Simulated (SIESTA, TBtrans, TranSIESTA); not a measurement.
# Transport through Rh(111) with the stacking steps -, part 2 of 3

A study of how the conductance of Rh(111) with the stacking steps - changes with the level of theory. The current runs along the third cell vector; the first and last atoms are layers of the leads.

SIESTA 5.4.2, TranSIESTA 5.4.2 and TBtrans 5.4.2; PBE, numerical atomic orbitals (DZP), PseudoDojo norm-conserving files converted to PSML; other levels are named step by step (the session's first sound run).

So far. Step 2 (The electrode): SIESTA lists orbital radii in bohr. The longest on the lead's atoms, 7.30 bohr, is 3.86 Å, so two such orbitals overlap up to 7.72 Å; the nearest atoms of layers two apart are 8.98 Å apart. The projectors of the pseudopotentials let the Hamiltonian reach a little farther than the overlap. Step 3 (The junction at zero bias, case PBE, DZP): The open region is not held to a fixed charge; it ends 4.3e-4 electron over neutrality, which is small.

**4. Transmission at zero bias, case PBE, DZP**

This step: PBE, numerical atomic orbitals (DZP), PseudoDojo norm-conserving files converted to PSML; open system by non-equilibrium Green functions (TBtrans 5.4.2).

With the Hamiltonian fixed, the transmission follows on an energy grid along the real axis; no further self-consistency is needed.

Contents of TBT.fdf:

```
TS.Voltage 0 eV
%block TBT.k
  18 0 0 0.0
  0 18 0 0.0
  0 0 1 0.0
%endblock TBT.k
%block TBT.Contour.line
  from -1.02 eV to 1.02 eV
  delta 0.04 eV
  method mid-rule
%endblock TBT.Contour.line
TBT.T.Bulk true
TBT.DOS.Gf true
TBT.T.Eig 0
TBT.Elecs.Eta 0.0001 eV
%include DEV.fdf
```

On the command line:

```console
OMP_NUM_THREADS=1 mpirun -n 4 tbtrans TBT.fdf > dzp.tbt0.out
```

Output:

```text
[set-up: chosen lines alone; mixer, timer, moment and ruler lines and repeats of a warning are left out throughout]
                           *  WELCOME TO TBtrans  *
reinit: Reading from file TBT.fdf
reinit: System Label: DEV
tbt: Number of transport k-points = 164
tbt: Electronic temperature (reference)             =  300.0000 K
tbt: No applied bias
tbt:           >> Electrodes <<
tbt: >> Left
tbt:   Chemical shift                               =    0.000000 eV
tbt:   Electronic temperature                       =  300.000000 K
tbt:   Electrode self-energy imaginary Eta          =  0.1000E-03 eV
tbt: >> Right
tbt:   Chemical shift                               =    0.000000 eV
tbt:   Electronic temperature                       =  300.000000 K
tbt:   Electrode self-energy imaginary Eta          =  0.1000E-03 eV
ts:              >> TBtrans contour <<
 Left principal cell is perfect!
 Right principal cell is perfect!
Region (8): [A]-device
  [ 4 -- 11 ]
  [ 1 -- 3 ]
  [ 4 -- 6 ]
  [ 12 -- 14 ]
  [ 9 -- 11 ]
Region (4): [TRI] device region
tbt: [memory] sum of electrode and sparse: 5.585 MB
tbt: Estimated file size of DEV.TBT.nc: 8.592 MB
[...]
Currents (ensure entire Fermi function window):
Left -> Right, V [V] / I [A]:  0.00000     V /  0.00000     A
Left -> Right, V [V] / P [W]:  0.00000     V /  0.00000     W
```

Wall time 54 s (4 MPI ranks of Arm Neoverse V2, shared host); peak memory 0.18 GiB.

Numbers from this step:

| Item | Value |
| --- | --- |
| transmission at the Fermi level | 1.497 |
| open channels of the lead | 1.777 |
| conductance | 1.503 G₀ |
| conductance per area | 1.83e15 S/m² |
| thermopower | -4.530 μV/K |

One spin. The transmission by energy, zero at the Fermi level:

```csv
energy (eV),transmission
-1.000,1.31
-0.920,1.36
-0.880,1.34
-0.760,1.34
-0.640,1.26
-0.520,1.41
-0.440,1.47
-0.400,1.42
-0.280,1.35
-0.160,1.29
-0.040,1.48
0.000,1.50
0.040,1.54
0.160,1.57
0.200,1.62
0.280,1.58
0.400,1.18
0.520,0.939
0.640,0.711
0.760,0.507
0.880,0.507
1.000,0.510
```

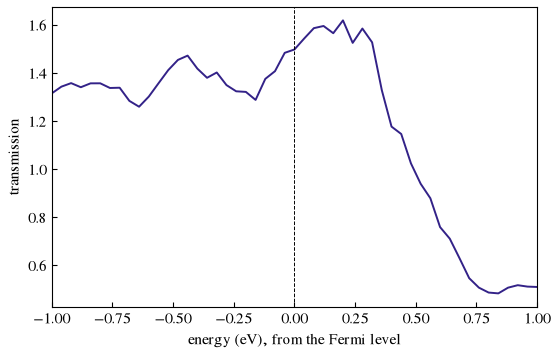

Transmission, plotted against energy.

At the mean Fermi level; k in fractions of b1, b2. Transmission by k, the first 40 of 164 rows:

```
      k1         k2    weight       t
 -0.4444   3.08e-17  0.006173   2.896
 -0.3889   2.11e-17  0.006173   1.815
 -0.3333   1.52e-17  0.006173   1.954
 -0.2778   5.52e-18  0.006173   1.958
 -0.2222   1.54e-17  0.006173   1.947
 -0.1667   7.61e-18  0.006173   1.905
 -0.1111   7.70e-18  0.006173   1.815
-0.05556   3.85e-18  0.006173   1.672
       0          0  0.003086   2.305
     0.5  -1.33e-18  0.003086   2.974
 -0.4444    0.05556  0.006173   1.692
 -0.3889    0.05556  0.006173   1.467
 -0.3333    0.05556  0.006173   2.934
 -0.2778    0.05556  0.006173    1.84
 -0.2222    0.05556  0.006173   1.868
 -0.1667    0.05556  0.006173   1.872
 -0.1111    0.05556  0.006173   1.847
-0.05556    0.05556  0.006173   1.781
       0    0.05556  0.006173   1.672
 0.05556    0.05556  0.006173   1.672
  0.1111    0.05556  0.006173   1.781
  0.1667    0.05556  0.006173   1.847
  0.2222    0.05556  0.006173   1.872
  0.2778    0.05556  0.006173   1.868
  0.3333    0.05556  0.006173    1.84
  0.3889    0.05556  0.006173   2.933
  0.4444    0.05556  0.006173   1.467
     0.5    0.05556  0.006173   1.692
 -0.4444     0.1111  0.006173  0.9844
 -0.3889     0.1111  0.006173   1.329
 -0.3333     0.1111  0.006173    1.28
 -0.2778     0.1111  0.006173   1.594
 -0.2222     0.1111  0.006173   1.528
 -0.1667     0.1111  0.006173   1.703
 -0.1111     0.1111  0.006173   1.799
-0.05556     0.1111  0.006173   1.847
       0     0.1111  0.006173   1.815
 0.05556     0.1111  0.006173   1.781
  0.1111     0.1111  0.006173   1.815
  0.1667     0.1111  0.006173   1.847
```

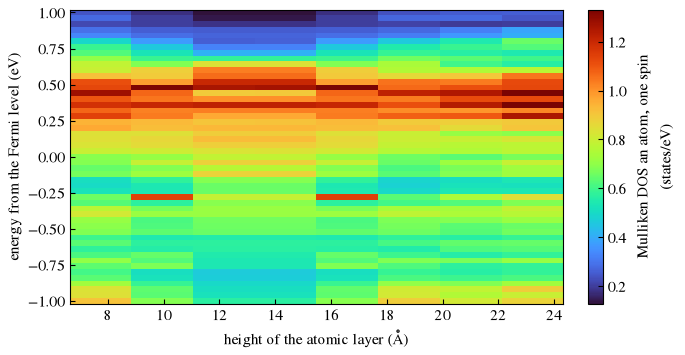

Mulliken DOS an atom, one spin over height of the atomic layer and energy from the Fermi level.

One spin. Open channels of the lead against energy, zero at the Fermi level:

```csv
energy (eV),open channels of the lead
-1.000,1.88
-0.880,1.83
-0.760,1.72
-0.640,1.67
-0.520,1.78
-0.400,1.85
-0.280,1.70
-0.160,1.67
-0.040,1.78
0.000,1.78
0.040,1.91
0.160,1.89
0.280,2.07
0.400,1.85
0.520,1.54
0.640,1.08
0.760,0.928
0.880,0.712
1.000,0.620
```

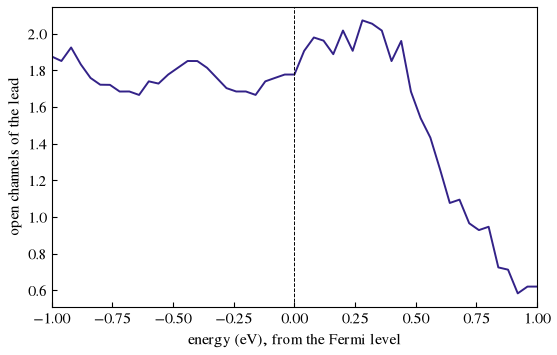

Open channels of the lead against energy.

One spin; device region. The density of states, device by energy, zero at the Fermi level; read off at these points:

| energy (eV) | density of states, device (states/eV) |
| --- | --- |
| -1.000 | 6.00 |
| -0.880 | 5.01 |
| -0.760 | 4.84 |
| -0.640 | 4.63 |
| -0.520 | 5.21 |
| -0.400 | 5.96 |
| -0.280 | 6.74 |
| -0.160 | 4.57 |
| -0.040 | 6.19 |
| 0.000 | 5.63 |
| 0.040 | 6.37 |
| 0.160 | 6.50 |
| 0.280 | 8.58 |
| 0.360 | 9.74 |
| 0.400 | 8.48 |
| 0.480 | 9.62 |
| 0.520 | 8.69 |
| 0.640 | 5.72 |
| 0.760 | 3.92 |
| 0.880 | 2.29 |
| 1.000 | 1.59 |

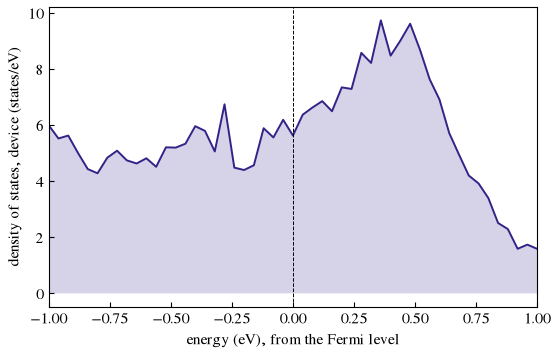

Density of states, device, plotted against energy.

The conductance is 1.50 G0. By hand: With G0 = 2e²/h = 77.48 µS, G = 1.50 × 77.48 µS = 116 µS, a resistance of 8.58 kΩ a cell. Mott's formula S = −(π²k²T/3e) d ln T/dE has the factor 7.33 µV/K × eV at 300 K; T(−0.05 eV) = 1.464 and T(+0.05 eV) = 1.554 give a slope of 0.591 per eV and S ≈ -4.33 µV/K, against -4.53 from the full integral. Per area that is a resistance of 5.5e-4 Ω µm², or 0.0954 fΩ m² once the contact resistance of the lead's 1.822 channels (thermal mean) is taken off.

**5. The junction at zero bias, case basis SZ**

This step: PBE, numerical atomic orbitals (SZ), PseudoDojo norm-conserving files converted to PSML; open system by non-equilibrium Green functions (TranSIESTA 5.4.2).

Changed here: basis SZ. A smaller basis is cheaper as a rule and a larger one more complete; the conductance shows what that is worth. The electrode was run again at this level first.

Contents of DEV.fdf:

```
SystemLabel DEV
NumberOfAtoms 14
NumberOfSpecies 1
%block ChemicalSpeciesLabel
  1 45 Rh
%endblock ChemicalSpeciesLabel
LatticeConstant 1.0 Ang
%block LatticeVectors
  2.708219 0.000000 0.000000
  1.354109 2.345386 0.000000
  0.000000 0.000000 30.957521
%endblock LatticeVectors
AtomicCoordinatesFormat Ang
%block AtomicCoordinatesAndAtomicSpecies
  0.000000 0.000000 1.105626 1
  1.354109 0.781795 3.316877 1
  2.708219 1.563591 5.528129 1
  0.000000 0.000000 7.739380 1
  1.354109 0.781795 9.950632 1
  2.708219 1.563591 12.161883 1
  1.354109 0.781795 14.373135 1
  2.708219 1.563591 16.584386 1
  0.000000 0.000000 18.795638 1
  1.354109 0.781795 21.006890 1
  2.708219 1.563591 23.218141 1
  0.000000 0.000000 25.429393 1
  1.354109 0.781795 27.640644 1
  2.708219 1.563591 29.851896 1
%endblock AtomicCoordinatesAndAtomicSpecies
XC.Functional GGA
XC.Authors PBE
PAO.BasisSize SZ
PAO.EnergyShift 0.01 Ry
PAO.SplitNorm 0.15
Mesh.Cutoff 300 Ry
ElectronicTemperature 300 K
Spin non-polarized
MaxSCFIterations 200
SCF.MustConverge true
SCF.DM.Tolerance 0.002
SCF.H.Tolerance 0.03 eV
TS.SCF.DM.Tolerance 0.0001
TS.SCF.H.Tolerance 2.205e-04 Ry
SCF.Mixer.Method Pulay
SCF.Mixer.Weight 0.05
SCF.Mixer.History 10
WriteMullikenPop 1
%block kgrid.MonkhorstPack
  10 0 0 0.0
  0 10 0 0.0
  0 0 2 0.0
%endblock kgrid.MonkhorstPack
%block TS.Elecs
  Left
  Right
%endblock TS.Elecs
%block TS.Elec.Left
  HS ELEC.TSHS
  DM-init bulk
  chemical-potential Left
  semi-inf-direction -A3
  electrode-position 1
  bulk true
  Eta 0.0001 eV
  Out-of-core true
  tbt.Out-of-core false
%endblock TS.Elec.Left
%block TS.Elec.Right
  HS ELEC.TSHS
  DM-init bulk
  chemical-potential Right
  semi-inf-direction +A3
  electrode-position end -1
  bulk true
  Eta 0.0001 eV
  Out-of-core true
  tbt.Out-of-core false
%endblock TS.Elec.Right
%block TS.ChemPots
  Left
  Right
%endblock TS.ChemPots
%block TS.ChemPot.Left
  mu V/2
  contour.eq
    begin
      C-Left
      T-Left
    end
%endblock TS.ChemPot.Left
%block TS.Contour.C-Left
  part circle
  from -100.0 eV + V/2 to -10 kT + V/2
  points 40
  method g-legendre
%endblock TS.Contour.C-Left
%block TS.Contour.T-Left
  part tail
  from prev to inf
  points 10
  method g-fermi
%endblock TS.Contour.T-Left
%block TS.ChemPot.Right
  mu -V/2
  contour.eq
    begin
      C-Right
      T-Right
    end
%endblock TS.ChemPot.Right
%block TS.Contour.C-Right
  part circle
  from -100.0 eV - V/2 to -10 kT - V/2
  points 40
  method g-legendre
%endblock TS.Contour.C-Right
%block TS.Contour.T-Right
  part tail
  from prev to inf
  points 10
  method g-fermi
%endblock TS.Contour.T-Right
TS.Elecs.Neglect.Principal true
TS.Contours.Eq.Pole 2.5 eV
%block TS.Contours.nEq
  neq
%endblock TS.Contours.nEq
%block TS.Contour.nEq.neq
  part line
  from -|V|/2 - 5 kT to |V|/2 + 5 kT
  delta 0.02 eV
  method mid-rule
%endblock TS.Contour.nEq.neq
Diag.ParallelOverK true
SaveElectrostaticPotential true
DM.UseSaveDM true
SolutionMethod transiesta
TS.Voltage 0 eV
TS.SCF.dQ.Converge false
TS.Contours.nEq.Eta 0.005 eV
```

On the command line:

```console
OMP_NUM_THREADS=1 mpirun -n 4 siesta DEV.fdf > sz.scf0.out
```

Output:

```text
[...]
initatomlists: Number of atoms, orbitals, and projectors:     14   140   252
siesta: k-grid: Number of k-points = 116
ts: Voltage                                         =    0.0000 Volts
Attempting to read DM, EDM from TSDE file... Failed...
Attempting to read DM from file... Failed...
InitMesh: MESH = 30 x 30 x 324 = 291600
[...]
iscf     Eharris(eV)        E_KS(eV)     FreeEng(eV)     dDmax    Ef(eV) dHmax(eV)
[...]
ts-scf:   10   -52325.145299   -52325.168196   -52325.168196  0.000794 -1.769616  0.030993
[...]
ts-scf:   12   -52325.164922   -52325.167748   -52325.167748  0.000120 -1.769616  0.034131
ts-q:   135.932    50.930     0.069    50.930     0.069 -0.740E-03
ts-scf:   13   -52325.165719   -52325.166833   -52325.166833  0.000061 -1.769616  0.000597
[...]
SCF Convergence by DM+H criterion
max |DM_out - DM_in|         :     0.0000606263
max |H_out - H_in|      (eV) :     0.0005965805
     Q(TS) - Q(dev)          :    -0.0007397113
SCF cycle converged after 13 iterations
Total charge                  [Q]  :    237.99926
Excess charge                [dQ]  : -7.39711E-04
siesta:         Total =  -44635.560509
siesta:         Fermi =      -1.769616
Job completed
```

Elapsed: 26 s, on 4 MPI ranks; peak memory 0.74 GiB.

The open region is not held to a fixed charge; it ends 7.4e-4 electron under neutrality, which is small.

**6. Transmission at zero bias, case basis SZ**

This step: PBE, numerical atomic orbitals (SZ), PseudoDojo norm-conserving files converted to PSML; open system by non-equilibrium Green functions (TBtrans 5.4.2).

TBT.fdf is that of step 4.

On the command line:

```console
OMP_NUM_THREADS=1 mpirun -n 4 tbtrans TBT.fdf > sz.tbt0.out
```

Output:

```text
[set-up: chosen lines alone; mixer, timer, moment and ruler lines and repeats of a warning are left out throughout]
                           *  WELCOME TO TBtrans  *
reinit: Reading from file TBT.fdf
reinit: System Label: DEV
tbt: Number of transport k-points = 164
tbt: Electronic temperature (reference)             =  300.0000 K
tbt: No applied bias
tbt:           >> Electrodes <<
tbt: >> Left
tbt:   Chemical shift                               =    0.000000 eV
tbt:   Electronic temperature                       =  300.000000 K
[...]
tbt:   Chemical shift                               =    0.000000 eV
tbt:   Electronic temperature                       =  300.000000 K
tbt:   Electrode self-energy imaginary Eta          =  0.1000E-03 eV
ts:              >> TBtrans contour <<
 Left principal cell is perfect!
 Right principal cell is perfect!
Region (8): [A]-device
  [ 4 -- 11 ]
  [ 1 -- 3 ]
  [ 4 -- 6 ]
  [ 12 -- 14 ]
  [ 9 -- 11 ]
Region (4): [TRI] device region
tbt: [memory] sum of electrode and sparse: 1.386 MB
tbt: Estimated file size of DEV.TBT.nc: 4.571 MB
[...]
Currents (ensure entire Fermi function window):
Left -> Right, V [V] / I [A]:  0.00000     V /  0.00000     A
Left -> Right, V [V] / P [W]:  0.00000     V /  0.00000     W
```

Elapsed: 11 s, on 4 MPI ranks; peak memory 0.16 GiB.

One spin. Table of transmission by energy, zero at the Fermi level:

```csv
energy (eV),transmission
-1.000,1.64
-0.800,1.61
-0.600,1.68
-0.480,1.72
-0.400,1.64
-0.200,1.47
0.000,1.73
0.200,1.62
0.400,1.18
0.600,0.796
0.800,0.572
1.000,0.513
```

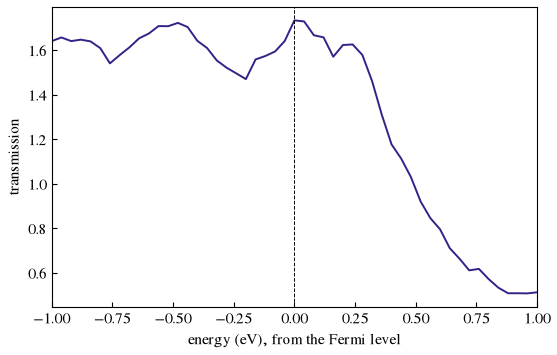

Transmission, plotted against energy.

The conductance is 1.69 G0, 12 % over that of the case PBE, DZP. Per area that is a resistance of 4.8e-4 Ω µm², or 0.0766 fΩ m² once the contact resistance of the lead's 2.008 channels (thermal mean) is taken off.

**7. The junction at zero bias, case basis TZP, energy shift 0.002 Ry**

This step: PBE, numerical atomic orbitals (TZP), PseudoDojo norm-conserving files converted to PSML; open system by non-equilibrium Green functions (TranSIESTA 5.4.2).

Changed here: basis TZP, energy shift 0.002 Ry. A smaller basis is cheaper as a rule and a larger one more complete; the conductance shows what that is worth. The electrode was run again at this level first.

Edit DEV.fdf of step 5 so:

```diff
@@ -31,4 +31,4 @@
 XC.Authors PBE
-PAO.BasisSize SZ
-PAO.EnergyShift 0.01 Ry
+PAO.BasisSize TZP
+PAO.EnergyShift 0.002 Ry
 PAO.SplitNorm 0.15
```

On the command line:

```console
OMP_NUM_THREADS=1 mpirun -n 4 siesta DEV.fdf > long.scf0.out
```

Output:

```text
[...]
initatomlists: Number of atoms, orbitals, and projectors:     14   350   252
siesta: k-grid: Number of k-points = 116
ts: Voltage                                         =    0.0000 Volts
Attempting to read DM, EDM from TSDE file... Failed...
Attempting to read DM from file... Failed...
InitMesh: MESH = 30 x 30 x 324 = 291600
[...]
iscf     Eharris(eV)        E_KS(eV)     FreeEng(eV)     dDmax    Ef(eV) dHmax(eV)
[...]
ts-scf:   67   -52159.320535   -52159.317445   -52159.317445  0.000449 -6.038877  0.002718
[...]
ts-scf:   69   -52159.316680   -52159.318016   -52159.318016  0.000152 -6.038877  0.000406
ts-q:   135.684    50.685     0.318    50.685     0.315  0.739E-03
ts-scf:   70   -52159.317040   -52159.317533   -52159.317533  0.000066 -6.038877  0.000878
[...]
SCF Convergence by DM+H criterion
max |DM_out - DM_in|         :     0.0000660204
max |H_out - H_in|      (eV) :     0.0008784366
     Q(TS) - Q(dev)          :     0.0007388792
SCF cycle converged after 70 iterations
Total charge                  [Q]  :    238.00074
Excess charge                [dQ]  :  7.38879E-04
siesta:         Total =  -44677.809815
siesta:         Fermi =      -6.038877
Job completed
```

The job ended after 19 min (4 MPI ranks; peak memory 1.4 GiB).

The open region is not held to a fixed charge; it ends 7.4e-4 electron over neutrality, which is small.

**8. Transmission at zero bias, case basis TZP, energy shift 0.002 Ry**

This step: PBE, numerical atomic orbitals (TZP), PseudoDojo norm-conserving files converted to PSML; open system by non-equilibrium Green functions (TBtrans 5.4.2).

TBT.fdf is that of step 6.

On the command line:

```console
OMP_NUM_THREADS=1 mpirun -n 4 tbtrans TBT.fdf > long.tbt0.out
```

Output:

```text
[set-up: chosen lines alone; mixer, timer, moment and ruler lines and repeats of a warning are left out throughout]
                           *  WELCOME TO TBtrans  *
reinit: Reading from file TBT.fdf
reinit: System Label: DEV
tbt: Number of transport k-points = 164
tbt: Electronic temperature (reference)             =  300.0000 K
tbt: No applied bias
tbt:           >> Electrodes <<
tbt: >> Left
tbt:   Chemical shift                               =    0.000000 eV
tbt:   Electronic temperature                       =  300.000000 K
[...]
Overlap          :  S(59,12909)|@R=2 = -0.569E-06
 Right principal cell is extending out with 240 elements:
    Atom 1 connects with atom 3
    Orbital 9 connects with orbital 59
    Hamiltonian value: |H(9,24284)|@R=-2 =  0.513E-03 eV
    Overlap          :  S(9,24284)|@R=-2 = -0.569E-06
Region (8): [A]-device
  [ 4 -- 11 ]
  [ 1 -- 3 ]
  [ 4 -- 7 ]
  [ 12 -- 14 ]
  [ 8 -- 11 ]
Region (3): [TRI] device region
tbt: [memory] sum of electrode and sparse: 16.577 MB
tbt: Estimated file size of DEV.TBT.nc: 11.274 MB
[...]
Currents (ensure entire Fermi function window):
Left -> Right, V [V] / I [A]:  0.00000     V /  0.00000     A
Left -> Right, V [V] / P [W]:  0.00000     V /  0.00000     W
```

Run time: 1.9 min. Hardware: 4 MPI ranks; peak memory 0.23 GiB.

One spin. Table of transmission by energy, zero at the Fermi level:

```csv
energy (eV),transmission
-1.000,1.29
-0.880,1.35
-0.760,1.33
-0.640,1.25
-0.520,1.40
-0.440,1.46
-0.400,1.40
-0.280,1.36
-0.160,1.28
-0.040,1.46
0.000,1.48
0.040,1.52
0.160,1.57
0.200,1.60
0.280,1.58
0.400,1.18
0.520,0.936
0.640,0.701
0.760,0.506
0.880,0.524
1.000,0.512
```

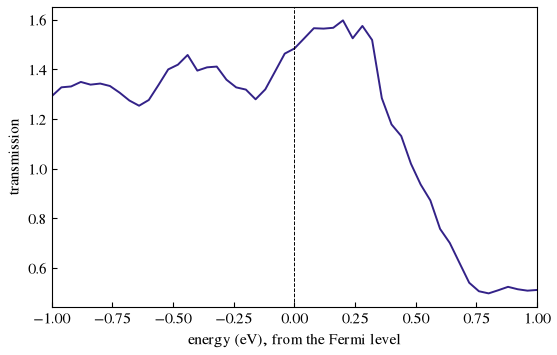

Transmission against energy.

The conductance is 1.49 G0, 1.2 % under that of the case PBE, DZP. Per area that is a resistance of 5.5e-4 Ω µm², or 0.0933 fΩ m² once the contact resistance of the lead's 1.788 channels (thermal mean) is taken off.

**9. Self-consistent junction, 0 V, case basis SZP**

This step: PBE, numerical atomic orbitals (SZP), PseudoDojo norm-conserving files converted to PSML; open system by non-equilibrium Green functions (TranSIESTA 5.4.2).

Changed here: basis SZP. A smaller basis is cheaper as a rule and a larger one more complete; the conductance shows what that is worth. The electrode was run again at this level first.

Edit DEV.fdf of step 7 so:

```diff
@@ -31,4 +31,4 @@
 XC.Authors PBE
-PAO.BasisSize TZP
-PAO.EnergyShift 0.002 Ry
+PAO.BasisSize SZP
+PAO.EnergyShift 0.01 Ry
 PAO.SplitNorm 0.15
```

On the command line:

```console
OMP_NUM_THREADS=1 mpirun -n 4 siesta DEV.fdf > szp.scf0.out
```

Output:

```text
[...]
initatomlists: Number of atoms, orbitals, and projectors:     14   182   252
siesta: k-grid: Number of k-points = 116
ts: Voltage                                         =    0.0000 Volts
Attempting to read DM, EDM from TSDE file... Failed...
Attempting to read DM from file... Failed...
InitMesh: MESH = 30 x 30 x 324 = 291600
[...]
iscf     Eharris(eV)        E_KS(eV)     FreeEng(eV)     dDmax    Ef(eV) dHmax(eV)
[...]
ts-scf:   10   -52140.738772   -52140.725526   -52140.725526  0.000168 -4.317093  0.063911
[...]
ts-scf:   12   -52140.794686   -52140.787701   -52140.787701  0.000062 -4.317093  0.009397
ts-q:   135.752    50.752     0.248    50.752     0.248  0.607E-03
ts-scf:   13   -52140.790468   -52140.789158   -52140.789158  0.000042 -4.317093  0.002266
[...]
SCF Convergence by DM+H criterion
max |DM_out - DM_in|         :     0.0000415751
max |H_out - H_in|      (eV) :     0.0022656679
     Q(TS) - Q(dev)          :     0.0006066564
SCF cycle converged after 13 iterations
Total charge                  [Q]  :    238.00061
Excess charge                [dQ]  :  6.06656E-04
siesta:         Total =  -44666.587238
siesta:         Fermi =      -4.317093
Job completed
```

Elapsed: 64 s, on 4 MPI ranks; peak memory 0.86 GiB.

The open region is not held to a fixed charge; it ends 6.1e-4 electron over neutrality, which is small.

(Part 2 of 3 ends here.)

[Logs are printed without paths, hosts, clocks, repeated set-up lines and the standing remarks that a program may print on its own settings, such as how far it seeks lower states.]

[Hosts, paths, dates, database ids (printed as entryN), source tags and the programs' standing remarks are cut or masked in the printed files.]

[The hand estimate by Mott's formula is printed only where it lies within 25 % of the full integral.]
